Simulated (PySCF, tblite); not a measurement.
**C₅H₁₆AlAsO: geometry, infrared bands and NMR shifts**

Wanted: the infrared bands and NMR shifts of C₅H₁₆AlAsO (`[H][As@OH14+]([H])(C)[Al@@H-]([CH2]CC)[O]C`), by calculation.

Programs: tblite 0.8.0 and PySCF 2.14.0, with density-fitted response routines of our own. Each step states its level of theory. These are calculated values for one molecule in the gas phase, unless marked as measured. Atoms count from 0, in the outputs and in this text.

## Step 1: The molecule as given

24 atoms, charge 0, multiplicity 1; geometry from: force field or distance geometry start.

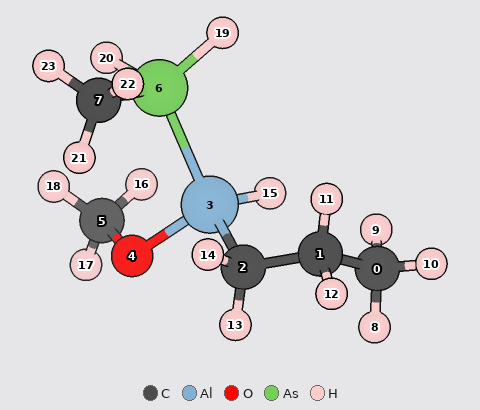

As it starts; carbon dark grey, aluminium light blue, oxygen red, arsenic green, hydrogen pink, atoms numbered; sticks join atoms by distance.

## Step 2: Relaxing the molecule with GFN2-xTB

Job settings and geometry (Å):

```
{"job": {"kind": "relax", "xc": "GFN2-xTB", "basis": "xTB"}, "charge": 0, "multiplicity": 1}
C      3.288800     0.013800    -0.317200
C      2.311900     1.102200     0.046400
C      1.157800     0.665700     0.885900
Al    -0.015100    -0.685600     0.032900
O     -0.870800    -1.541500     1.455800
C     -1.729900    -2.539400     1.047900
As    -1.784800     0.294400    -1.327100
C     -2.554400     1.898100    -0.444300
H      3.727300    -0.437000     0.614100
H      2.883900    -0.731700    -1.009400
H      4.149100     0.521900    -0.813300
H      1.967800     1.632100    -0.847000
H      2.889400     1.859000     0.667200
H      1.509800     0.246000     1.848700
H      0.536100     1.605800     1.080800
H      0.786500    -1.784900    -0.778100
H     -1.437300    -2.986400     0.074800
H     -1.651000    -3.343700     1.826100
H     -2.785900    -2.227400     0.945000
H     -1.225500     0.676500    -2.730000
H     -2.966100    -0.730500    -1.454600
H     -2.365100     1.858000     0.649200
H     -2.168300     2.826300    -0.872500
H     -3.665800     1.827900    -0.573700
```

Command:

```
$ OMP_NUM_THREADS=1 python probes_run.py task.json out
```

The driver reads the jobs from task.json and runs them one after another.

What it wrote:

```text
step      E/eV     max force
  0    -716.53316    3.560
  1    -716.99938    2.761
  2    -717.42595    1.512
  3    -717.60155    1.292
  4    -717.87301    0.838
  5    -717.93499    0.638
  6    -718.01288    0.483
  7    -718.05323    0.508
  8    -718.09047    0.545
  9    -718.11971    0.473
 10    -718.15186    0.371
 11    -718.17943    0.341
 12    -718.20607    0.380
 13    -718.23268    0.388
 14    -718.25527    0.296
 15    -718.27146    0.265
 16    -718.28420    0.278
 17    -718.29499    0.278
 18    -718.30698    0.239
 19    -718.32258    0.269
 20    -718.34389    0.450
 21    -718.37076    0.563
 22    -718.39659    0.520
 23    -718.42179    0.343
 24    -718.44438    0.298
 25    -718.45996    0.354
 26    -718.47363    0.282
 27    -718.48605    0.234
 28    -718.49841    0.220
 29    -718.50974    0.254
 30    -718.51815    0.267
 31    -718.52783    0.203
 32    -718.53681    0.219
 33    -718.54402    0.199
 34    -718.55119    0.205
 35    -718.56074    0.202
 36    -718.57178    0.214
 37    -718.58184    0.215
 38    -718.58938    0.247
 39    -718.59584    0.240
 40    -718.60218    0.177
 41    -718.61042    0.153
 42    -718.61543    0.137
 43    -718.62013    0.136
 44    -718.62519    0.157
 45    -718.63107    0.153
 46    -718.63666    0.160
 47    -718.64138    0.167
 48    -718.64519    0.128
 49    -718.64839    0.112
 50    -718.65098    0.119
 51    -718.65310    0.119
 52    -718.65501    0.097
 53    -718.65680    0.100
 54    -718.65847    0.081
 55    -718.66011    0.082
 56    -718.66180    0.100
 57    -718.66363    0.108
 58    -718.66565    0.111
 59    -718.66786    0.096
 60    -718.66983    0.092
 61    -718.67124    0.075
 62    -718.67216    0.069
 63    -718.67306    0.074
 64    -718.67416    0.078
 65    -718.67544    0.080
 66    -718.67653    0.082
 67    -718.67728    0.074
 68    -718.67789    0.060
 69    -718.67858    0.076
 70    -718.67940    0.079
 71    -718.68036    0.093
 72    -718.68151    0.105
 73    -718.68297    0.105
 74    -718.68473    0.115
 75    -718.68665    0.093
 76    -718.68853    0.086
 77    -718.69037    0.083
 78    -718.69212    0.109
 79    -718.69377    0.096
 80    -718.69500    0.078
 81    -718.69600    0.070
 82    -718.69682    0.077
 83    -718.69771    0.071
 84    -718.69836    0.059
 85    -718.69881    0.046
 86    -718.69931    0.051
 87    -718.69987    0.061
 88    -718.70048    0.069
 89    -718.70115    0.076
 90    -718.70208    0.080
 91    -718.70345    0.091
 92    -718.70524    0.108
 93    -718.70716    0.099
 94    -718.70898    0.108
 95    -718.71050    0.108
 96    -718.71215    0.099
 97    -718.71365    0.070
 98    -718.71482    0.052
 99    -718.71520    0.051
100    -718.71601    0.054
101    -718.71679    0.063
102    -718.71783    0.055
103    -718.71866    0.052
104    -718.71934    0.054
105    -718.71987    0.052
106    -718.72036    0.042
107    -718.72071    0.037
108    -718.72092    0.023
109    -718.72105    0.026
110    -718.72119    0.024
111    -718.72136    0.025
112    -718.72152    0.028
113    -718.72166    0.024
114    -718.72180    0.024
115    -718.72196    0.031
116    -718.72216    0.044
117    -718.72238    0.042
118    -718.72256    0.025
119    -718.72273    0.023
120    -718.72290    0.024
121    -718.72309    0.034
122    -718.72326    0.027
123    -718.72339    0.020
124    -718.72352    0.027
125    -718.72370    0.038
126    -718.72396    0.050
127    -718.72426    0.043
128    -718.72457    0.035
129    -718.72487    0.036
130    -718.72523    0.045
131    -718.72565    0.055
132    -718.72604    0.040
133    -718.72631    0.031
134    -718.72650    0.026
135    -718.72666    0.028
136    -718.72682    0.025
137    -718.72697    0.028
138    -718.72711    0.026
139    -718.72724    0.024
140    -718.72739    0.024
141    -718.72753    0.024
142    -718.72764    0.024
143    -718.72774    0.028
144    -718.72787    0.034
145    -718.72803    0.030
146    -718.72823    0.040
147    -718.72847    0.049
148    -718.72876    0.049
149    -718.72909    0.044
150    -718.72944    0.039
151    -718.72975    0.038
152    -718.73002    0.035
153    -718.73025    0.028
154    -718.73044    0.029
155    -718.73057    0.025
156    -718.73065    0.025
157    -718.73070    0.017
158    -718.73075    0.012
159    -718.73079    0.012
160    -718.73082    0.015
161    -718.73085    0.017
162    -718.73090    0.017
163    -718.73097    0.021
164    -718.73107    0.023
165    -718.73118    0.027
166    -718.73131    0.030
167    -718.73148    0.030
168    -718.73167    0.033
169    -718.73184    0.029
170    -718.73197    0.023
171    -718.73208    0.027
172    -718.73219    0.027
173    -718.73229    0.024
174    -718.73238    0.023
175    -718.73247    0.025
176    -718.73256    0.020
177    -718.73267    0.025
178    -718.73276    0.024
179    -718.73284    0.022
180    -718.73293    0.021
181    -718.73307    0.034
182    -718.73318    0.036
183    -718.73329    0.025
184    -718.73336    0.017
185    -718.73342    0.016
186    -718.73348    0.026
187    -718.73356    0.029
188    -718.73365    0.022
189    -718.73373    0.024
190    -718.73380    0.022
191    -718.73389    0.024
192    -718.73399    0.025
193    -718.73410    0.027
194    -718.73423    0.036
195    -718.73438    0.033
196    -718.73456    0.032
197    -718.73471    0.031
198    -718.73483    0.026
199    -718.73493    0.021
200    -718.73502    0.019
201    -718.73510    0.017
202    -718.73516    0.015
203    -718.73521    0.014
204    -718.73526    0.017
205    -718.73531    0.020
206    -718.73538    0.018
207    -718.73546    0.019
208    -718.73555    0.021
209    -718.73564    0.029
210    -718.73575    0.037
211    -718.73587    0.035
212    -718.73603    0.028
213    -718.73619    0.027
214    -718.73632    0.022
215    -718.73645    0.023
216    -718.73659    0.026
217    -718.73674    0.027
218    -718.73688    0.027
219    -718.73699    0.031
220    -718.73710    0.025
221    -718.73726    0.025
222    -718.73741    0.029
223    -718.73759    0.031
224    -718.73777    0.030
225    -718.73797    0.032
226    -718.73821    0.039
227    -718.73846    0.037
228    -718.73865    0.032
229    -718.73874    0.035
230    -718.73888    0.022
231    -718.73897    0.021
232    -718.73904    0.016
233    -718.73908    0.012
234    -718.73911    0.012
235    -718.73914    0.012
236    -718.73918    0.014
237    -718.73921    0.013
238    -718.73923    0.011
239    -718.73926    0.011
240    -718.73929    0.012
241    -718.73932    0.014
242    -718.73935    0.012
243    -718.73938    0.012
244    -718.73941    0.011
245    -718.73943    0.012
246    -718.73947    0.013
247    -718.73951    0.013
248    -718.73956    0.015
249    -718.73961    0.015
250    -718.73965    0.017
251    -718.73969    0.017
252    -718.73973    0.012
253    -718.73976    0.015
254    -718.73979    0.015
255    -718.73982    0.014
256    -718.73984    0.013
257    -718.73987    0.009
```

The steps of the relaxation: (not every step is listed)

```tsv
step	energy from step 0 (eV)	largest force (eV/Å)
0	0.0000	3.5604
1	-0.4662	2.7607
2	-0.8928	1.5119
3	-1.0684	1.2921
4	-1.3399	0.8376
5	-1.4018	0.6379
6	-1.4797	0.4830
7	-1.5201	0.5084
8	-1.5573	0.5449
32	-2.0036	0.2188
56	-2.1286	0.1002
80	-2.1618	0.0777
104	-2.1862	0.0542
128	-2.1914	0.0349
152	-2.1969	0.0352
176	-2.1994	0.0201
200	-2.2019	0.0192
224	-2.2046	0.0298
248	-2.2064	0.0153
252	-2.2066	0.0117
253	-2.2066	0.0151
254	-2.2066	0.0149
255	-2.2067	0.0141
256	-2.2067	0.0134
257	-2.2067	0.0094
```

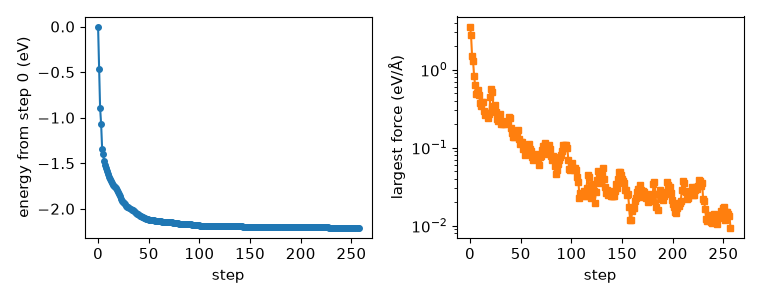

Energy and largest force along the relaxation.

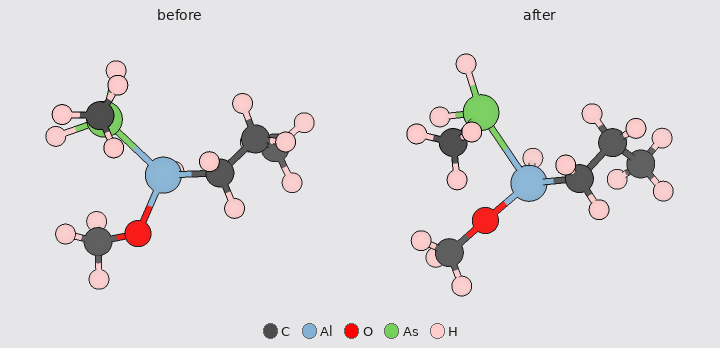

The geometry before (left) and after (right).

Distances of close pairs at the start and the end, largest changes first:

```tsv
bond	before (Å)	after (Å)	change (Å)
Al3–As6	2.438	2.700	+0.263
Al3–O4	1.868	1.655	-0.213
As6–H20	1.569	1.490	-0.079
As6–H19	1.558	1.516	-0.042
C1–H12	1.137	1.095	-0.042
C1–C2	1.492	1.531	+0.039
C2–H14	1.144	1.106	-0.038
Al3–H15	1.584	1.547	-0.037
```

The end geometry stands in the next job.

## Step 3: Vibrational analysis with GFN2-xTB

Job settings and geometry (Å):

```
{"job": {"kind": "ir", "xc": "GFN2-xTB", "basis": "xTB"}, "charge": 0, "multiplicity": 1}
C      3.456585     0.033090    -0.057730
C      2.339751     1.058514    -0.172323
C      1.204350     0.720755     0.797735
Al     0.279131    -0.830757    -0.086903
O     -0.965495    -1.692233     0.583014
C     -1.981591    -2.462465     1.148982
As    -1.316456     0.802779    -1.528289
C     -2.621266     1.376059    -0.179732
H      3.917332     0.077259     0.927284
H      3.038273    -0.965973    -0.194829
H      4.228315     0.198413    -0.806562
H      1.943628     1.035071    -1.200413
H      2.740871     2.061420     0.005011
H      1.619203     0.591791     1.803975
H      0.530226     1.594096     0.870734
H      0.859599    -1.494840    -1.357846
H     -2.021138    -3.443862     0.670430
H     -1.800769    -2.598916     2.218352
H     -2.949839    -1.969134     1.014861
H     -1.797482     1.751715    -2.607949
H     -2.149856    -0.282727    -2.117597
H     -2.517862     0.729592     0.691763
H     -2.401748     2.398264     0.131699
H     -3.645496     1.331852    -0.546110
```

What it wrote:

```text
mode    cm-1     km/mol
  1      11.3      0.12
  2      34.4      0.81
  3      39.2      0.60
  4      57.8      0.82
  5      76.0      2.31
  6      78.9      0.86
  7     107.7      0.88
  8     123.6      0.50
  9     131.9      0.70
 10     153.6      2.21
 11     170.6      0.71
 12     216.7      6.98
 13     222.8      7.39
 14     244.2     39.24
 15     256.0      0.47
 16     382.0      6.00
 17     521.6    117.63
 18     544.9     70.78
 19     573.3    103.00
 20     583.5    217.76
 21     630.5     29.67
 22     636.1     38.43
 23     675.7      2.46
 24     718.4    201.15
 25     817.4      6.40
 26     871.7    126.23
 27     896.9     91.84
 28     931.0      0.18
 29     976.9     16.09
 30    1001.1    168.09
 31    1018.5      6.73
 32    1104.2      4.28
 33    1142.9      0.33
 34    1145.4      0.39
 35    1177.2      1.90
 36    1206.3    207.73
 37    1214.8     51.40
 38    1259.4      2.73
 39    1299.4      3.47
 40    1332.0      2.99
 41    1405.1      3.13
 42    1419.4      0.24
 43    1442.4      1.07
 44    1453.3      2.11
 45    1454.5      1.24
 46    1481.7      0.68
 47    1483.4      1.56
 48    1487.3      1.78
 49    1488.9      1.78
 50    1499.4      1.39
 51    1750.0    234.07
 52    1819.0    935.44
 53    1996.3    549.17
 54    2802.1     75.70
 55    2838.5     83.46
 56    2915.6     42.22
 57    2928.3     49.83
 58    2930.6     62.21
 59    2951.8     36.06
 60    2965.0     52.21
 61    2971.6     27.63
 62    2979.1     55.20
 63    2983.0      8.57
 64    2991.2     22.51
 65    3021.6     44.72
 66    3028.1     44.19
```

The strongest bands and the atoms that carry them (share of the mass-weighted mode):

```tsv
cm⁻¹	km/mol	atoms
584	217.8	C2 20 %, H13 20 %, H15 17 %, H14 16 %
718	201.2	Al3 45 %, H15 30 %, C5 15 %
872	126.2	H23 34 %, H20 20 %, C7 16 %, H22 10 %
1001	168.1	H20 50 %, H19 47 %
1206	207.7	O4 55 %, C5 30 %
1750	234.1	H15 96 %
1819	935.4	H19 99 %
1996	549.2	H20 99 %
```

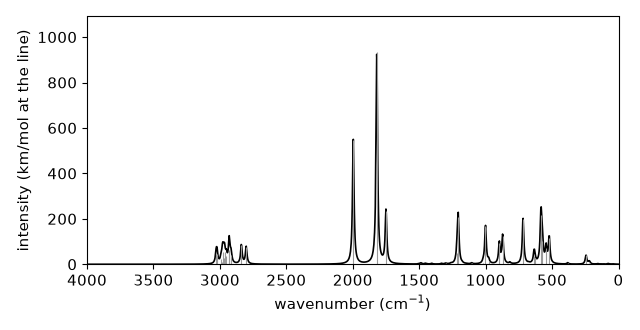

The infrared spectrum from these modes, unscaled. Lines are broadened to a width of 14 cm⁻¹ (Lorentzian).

## Step 4: Shielding tensors: PBE0/pcSseg-1

Same as in step 3 but for these lines:

```diff
@@ -1,2 +1,2 @@
-{"job": {"kind": "ir", "xc": "GFN2-xTB", "basis": "xTB"}, "charge": 0, "multiplicity": 1}
+{"job": {"kind": "nmr", "xc": "PBE0", "basis": "pcSseg-1"}, "charge": 0, "multiplicity": 1}
 C      3.456585     0.033090    -0.057730
```

Level: GIAO PBE0/pcSseg-1 NMR shielding, non-relativistic, gas phase.

What it wrote:

```text
coarse grid: 84320 points
cycle   1  E = -2752.5409701621  dE = -3.798e-01  |g| = 1.104e+00  |ddm| = 4.221e+00
cycle   2  E = -2752.2194388710  dE =  3.215e-01  |g| = 1.597e+00  |ddm| = 2.177e+00
cycle   3  E = -2752.6936853335  dE = -4.742e-01  |g| = 3.184e-01  |ddm| = 1.735e+00
cycle   4  E = -2752.7105065295  dE = -1.682e-02  |g| = 8.740e-02  |ddm| = 2.702e-01
cycle   5  E = -2752.7118891895  dE = -1.383e-03  |g| = 2.449e-02  |ddm| = 9.413e-02
cycle   6  E = -2752.7120495748  dE = -1.604e-04  |g| = 5.152e-03  |ddm| = 2.896e-02
cycle   7  E = -2752.7120548040  dE = -5.229e-06  |g| = 1.372e-03  |ddm| = 4.936e-03
final grid: 178168 points
cycle   8  E = -2752.7121158784  dE = -5.531e-08  |g| = 1.571e-03  |ddm| = 3.943e-03
cycle   9  E = -2752.7121156425  dE =  2.359e-07  |g| = 1.910e-03  |ddm| = 2.918e-03
cycle  10  E = -2752.7121164243  dE = -7.818e-07  |g| = 1.341e-04  |ddm| = 1.573e-03
cycle  11  E = -2752.7121164279  dE = -3.665e-09  |g| = 3.251e-05  |ddm| = 1.394e-04
cycle  12  E = -2752.7121164281  dE = -1.828e-10  |g| = 6.203e-06  |ddm| = 2.846e-05
converged SCF energy = -2752.7121164281

GIAO shielding tensors (ppm)
atom      isotropic    diamagn.    paramagn.     s11        s22        s33       span
  0 C      164.808     247.473     -82.665    149.632    158.830    185.961     36.329
  1 C      168.723     248.893     -80.170    161.567    167.013    177.589     16.022
  2 C      168.483     254.488     -86.005    151.938    167.802    185.709     33.771
  3 Al     438.529     797.922    -359.393    378.911    425.961    510.713    131.802
  4 O      299.143     405.082    -105.939    246.044    286.768    364.618    118.574
  5 C      131.158     238.747    -107.589    103.595    105.891    183.987     80.391
  6 As    1744.238    2880.341   -1136.102   1583.237   1727.837   1921.640    338.402
  7 C      189.236     250.346     -61.111    181.604    191.721    194.382     12.778
  8 H       30.880      28.957       1.923     26.949     28.480     37.211     10.262
  9 H       30.826      30.483       0.343     26.148     31.459     34.871      8.723
 10 H       30.501      27.561       2.940     25.778     27.327     38.397     12.620
 11 H       30.299      32.575      -2.276     25.147     31.036     34.715      9.568
 12 H       30.027      30.424      -0.397     24.381     28.565     37.133     12.752
 13 H       31.338      34.092      -2.754     26.835     30.286     36.894     10.059
 14 H       31.154      35.671      -4.516     26.576     29.956     36.931     10.355
 15 H       27.515      31.459      -3.944     24.296     26.033     32.217      7.921
 16 H       27.416      27.147       0.269     22.989     24.630     34.629     11.640
 17 H       27.428      27.849      -0.422     22.746     24.906     34.631     11.886
 18 H       27.635      28.760      -1.125     22.252     26.580     34.071     11.819
 19 H       27.547      30.042      -2.494     20.391     22.253     39.998     19.607
 20 H       28.520      32.187      -3.667     22.192     23.107     40.259     18.067
 21 H       30.388      33.090      -2.702     24.056     29.692     37.418     13.362
 22 H       30.937      30.846       0.091     25.697     27.636     39.479     13.783
 23 H       30.169      28.590       1.579     23.761     27.127     39.619     15.859
```

Run time: 2 min. Hardware: 1 thread of Arm Neoverse N1, shared host; peak memory 1.2 GiB.

The references, computed at this level on geometries of the same kind, shield at (ppm): ¹H TMS 31.72, ¹³C TMS 186.9, ¹⁷O H2O 336.1, ²⁷Al AlH4- 490.0, ⁷⁵As AsH3 1989. Their shielding less the atom's gives the shift. The references are single molecules in the gas phase, so shifts against H2O, NH3, PH3, H3PO4 or CFCl3 are not on the usual liquid scales and can be off by tens of ppm. Shifts against hydride references such as AlH4− lie on their own scale. Atoms listed in one row are averaged.

```tsv
atoms	environment	σ (ppm)	δ (ppm)
C5	carbon bonded to O, 3 H	131.2	55.8
C0	carbon bonded to C, 3 H	164.8	22.1
C2	carbon bonded to C, Al, 2 H	168.5	18.4
C1	carbon bonded to 2 C, 2 H	168.7	18.2
C7	carbon bonded to As, 3 H	189.2	-2.3
H16, H17, H18	hydrogen on a carbon bonded to O	27.49	4.22
H15	hydrogen on an aluminium bonded to C, As, O	27.52	4.20
H19	hydrogen on an arsenic bonded to C, Al	27.55	4.17
H20	hydrogen on an arsenic bonded to C, Al	28.52	3.20
H12	hydrogen on a carbon bonded to 2 C	30.03	1.69
H11	hydrogen on a carbon bonded to 2 C	30.30	1.42
H21, H22, H23	hydrogen on a carbon bonded to As	30.50	1.22
H8, H9, H10	hydrogen on a carbon bonded to C	30.74	0.98
H14	hydrogen on a carbon bonded to C, Al	31.15	0.56
H13	hydrogen on a carbon bonded to C, Al	31.34	0.38
Al3	aluminium bonded to C, As, O, H	438.5	51.4
O4	oxygen bonded to C, Al	299.1	36.9
As6	arsenic bonded to C, Al, 2 H	1744	244
```

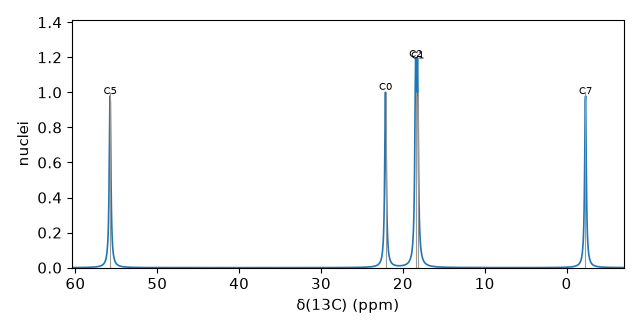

¹³C lines at the computed shifts, without couplings. Lines are broadened to a width of 0.23 ppm (Lorentzian).

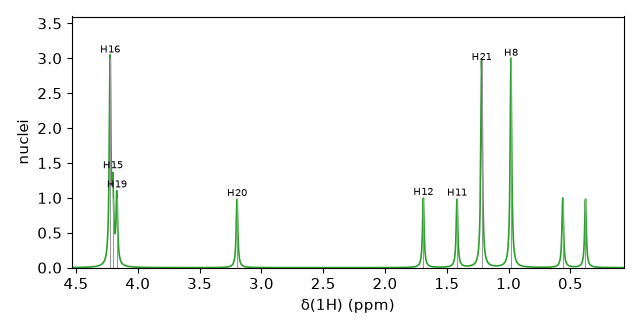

¹H lines at the computed shifts, without couplings. Lines are broadened to a width of 0.02 ppm (Lorentzian).

The run also stored atomic charges by several schemes (e):

```tsv
atoms	Mulliken	IAO	Hirshfeld	ESP fit
C0	-0.28	-0.40	-0.12	-0.40
C1	-0.28	-0.23	-0.08	0.54
C2	-0.62	-0.61	-0.22	-0.75
Al3	1.07	0.81	0.41	0.81
O4	-0.77	-0.66	-0.30	-0.43
C5	0.03	-0.18	-0.04	-0.15
As6	-0.18	0.36	0.26	0.11
C7	-0.42	-0.60	-0.16	-0.32
```

ESP fit charges:

C0 -0.40; C1 0.54; C2 -0.75; Al3 0.81; O4 -0.43; C5 -0.15; As6 0.11; C7 -0.32; H8 0.09; H9 0.10; H10 0.07; H11 -0.15; H12 -0.08; H13 0.14; H14 0.13; H15 -0.33; H16 0.09; H17 0.09; H18 0.09; H19 0.03; H20 0.01; H21 0.10; H22 0.12; H23 0.11

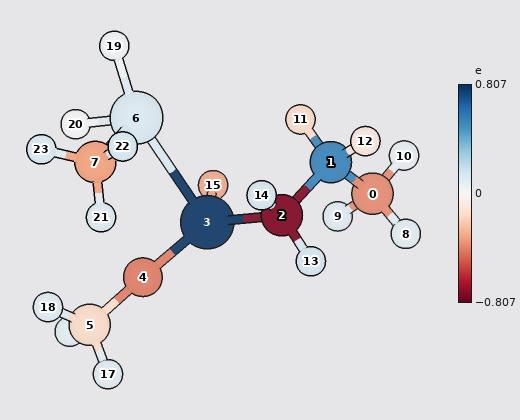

ESP fit charges, as colours on the atoms.

Mayer bond orders: C0–C1 1.05, C1–C2 1.01, C2–Al3 0.76, Al3–O4 0.87, O4–C5 0.91, Al3–As6 0.13, As6–C7 1.04.

## Step 5: Results

```
                                                              quantity                                                           value
                             strongest single infrared mode (GFN2-xTB)                                           1819 cm⁻¹, 935 km/mol
                                          zero-point energy (GFN2-xTB)                                                  118.8 kcal/mol
                                ¹³C shifts against TMS (PBE0/pcSseg-1)                                55.8, 22.1, 18.4, 18.2, -2.3 ppm
¹H shifts against TMS (PBE0/pcSseg-1, means over atoms taken as alike)  4.22, 4.20, 4.17, 3.20, 1.69, 1.42, 1.22, 0.98, 0.56, 0.38 ppm
                             ²⁷Al shifts against AlH4- (PBE0/pcSseg-1)                                                        51.4 ppm
                                ¹⁷O shifts against H2O (PBE0/pcSseg-1)                                                        36.9 ppm
                              ⁷⁵As shifts against AsH3 (PBE0/pcSseg-1)                                                         244 ppm
```

**Reading.** The optimisation took 257 steps and gained 2.207 eV; among the close pairs (by a distance rule), Al3–As6 changed most, from 2.438 to 2.700 Å. No mode is imaginary among the 66: a minimum at this level. The strongest single mode, at 1819 cm⁻¹, moves mainly H19. Unscaled tight-binding wavenumbers are off by several per cent, some by more. Its intensities can rank the bands wrongly. At PBE0/pcSseg-1: The widest tensor belongs to As6: span 338 ppm, with a paramagnetic part of -1136 ppm. Spin-orbit coupling is left out, which matters for shieldings and couplings at and beside the heavy atoms.
